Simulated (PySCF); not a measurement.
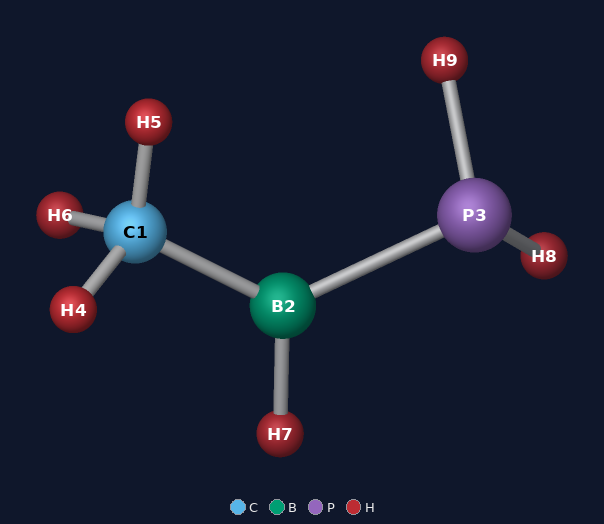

The computed structure is the end point of a PBE0-D3(BJ)/def2-SVP optimisation. No frequency run is at hand to confirm it as a minimum. Method: TDDFT PBE0/def2-SVPD, vertical, gas phase, core orbitals frozen in the response (PySCF 2.14.0), and the same with a continuum solvent (IEF-PCM, Bondi radii x 1.2, gas-phase geometry).

How do dipole (D), HOMO–LUMO gap (eV), lowest singlet (eV) change in chloroform (ε = 4.7), acetonitrile (ε = 35.7)?

```json
{"medium": "gas phase", "dipole (D)": "0.95", "HOMO–LUMO gap (eV)": "5.98", "lowest singlet (eV)": "4.97"}
{"medium": "chloroform", "dipole (D)": "1.22", "HOMO–LUMO gap (eV)": "6.03", "lowest singlet (eV)": "4.92"}
{"medium": "acetonitrile", "dipole (D)": "1.36", "HOMO–LUMO gap (eV)": "6.05", "lowest singlet (eV)": "4.95"}
```

Time and hardware: 3 timed runs behind this (TDDFT PBE0/def2-SVPD; inputs of 9 atoms) needed 6 to 7.2 s of wall time each, on one thread (processor not recorded).
